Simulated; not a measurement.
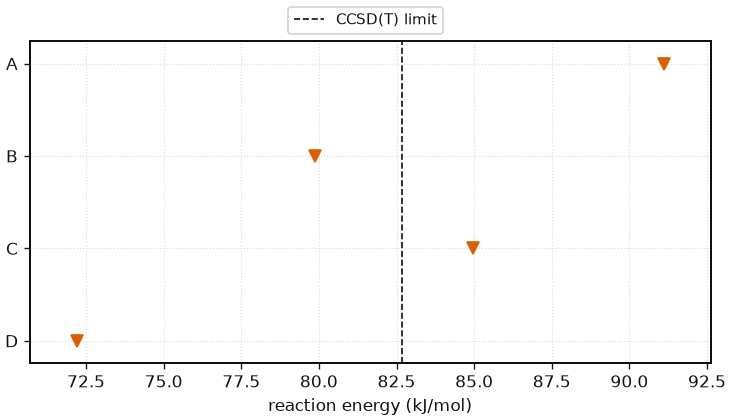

Electronic reaction energy of CH₆BNSSi (C[SiH]1SB1N) + H₂ ([H][H]) → CH₅BSSi (C[SiH]1BS1) + NH₃ (N) (SMILES in brackets) at several levels (functionals in def2-TZVPP unless a basis is named), isolated molecules at PBE0-D4 triple-zeta geometries, minima by their frequencies, no zero-point or thermal terms. The line is frozen-core CCSD(T) at the basis limit (MP2 extrapolated from triple and quadruple zeta, plus CCSD(T) less MP2 in a smaller set). No dispersion term is added to BLYP. The distance of CCSD/def2-TZVPP to the limit includes basis error.

The letters stand for BLYP, CAM-B3LYP-D4, CCSD/def2-TZVPP and HF/def2-TZVPP. Which is which?

A: CAM-B3LYP-D4 (91.1 kJ/mol); B: CCSD/def2-TZVPP (79.9 kJ/mol); C: BLYP (85.0 kJ/mol); D: HF/def2-TZVPP (72.2 kJ/mol).
